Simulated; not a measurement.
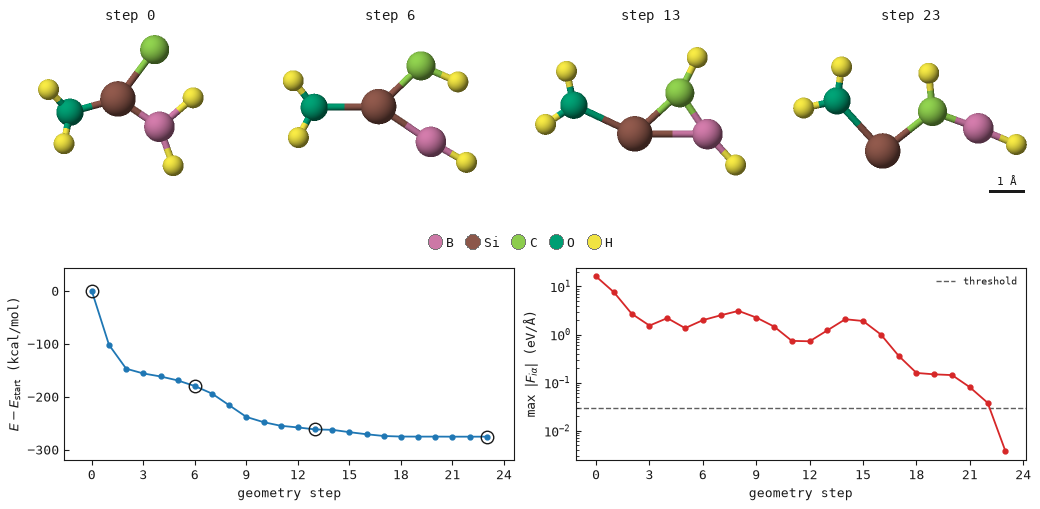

Frames of a relaxation of CH4BOSi (charge +1), marked on the history of the run. A ball-and-stick model, seen face on.



Computed with RKS PBE-D4/def2-SVP. (force threshold 0.03 eV/Å; at most 250 steps)

### Describe the path.

The largest move after the best rigid fit is that of an H atom, 1.94 Å. By element the largest moves are H 1.94 Å, C 1.78 Å, Si 1.56 Å, B 1.13 Å, O 0.54 Å. Near-neighbour distances that change, for instance: B–Si 1.436 → 2.828 Å, B–H 1.279 → 2.145 Å, B–C 2.221 → 1.410 Å, C–H 1.770 → 1.110 Å. New bonds form: B–C (2.22 → 1.41 Å), C–H (1.77 → 1.11 Å). Bonds break: B–H (1.28 → 2.15 Å), B–Si (1.44 → 2.83 Å). Bond angles that change, for instance: C–Si–O 142.2° → 94.1°, Si–O–H 116.0° → 130.2°, Si–O–H 115.1° → 120.4°. The energy falls by 275.2 kcal/mol in 23 geometry steps. Largest force component: 16 eV/Å at the start, 0.0038 eV/Å at the end. From step 0 to 6: an H atom moves most (0.97 Å), energy −179.6 kcal/mol. From step 6 to 13: an H atom moves most (0.93 Å), energy −81.9 kcal/mol. From step 13 to 23: an H atom moves most (0.93 Å), energy −13.7 kcal/mol.

```csv
step,"E − E(0), kcal/mol","largest force component, eV/Å"
0,0.00,16.0953
1,-101.65,7.5821
2,-146.74,2.7064
3,-155.75,1.5364
4,-161.42,2.1968
5,-168.88,1.3589
6,-179.59,1.9939
7,-193.82,2.5129
8,-215.85,3.1018
9,-237.91,2.2573
10,-247.76,1.4658
11,-254.64,0.7388
12,-257.75,0.7249
13,-261.50,1.2266
14,-262.24,2.0821
15,-266.70,1.9121
16,-270.64,1.0022
17,-273.91,0.3611
18,-275.00,0.1593
19,-275.09,0.1490
20,-275.09,0.1437
21,-275.20,0.0804
22,-275.21,0.0381
23,-275.21,0.0038
```

Timing: a run of the calculation behind this (8 atoms in its input) took 35 s of wall time on 2 threads of Intel Xeon Platinum 8259CL. Command: `dft run in.yaml --threads 2 --pin off --events-out ev --progress --plain --max-ram 4352MiB`. The host was shared, so the time is rough. The program was a development build.
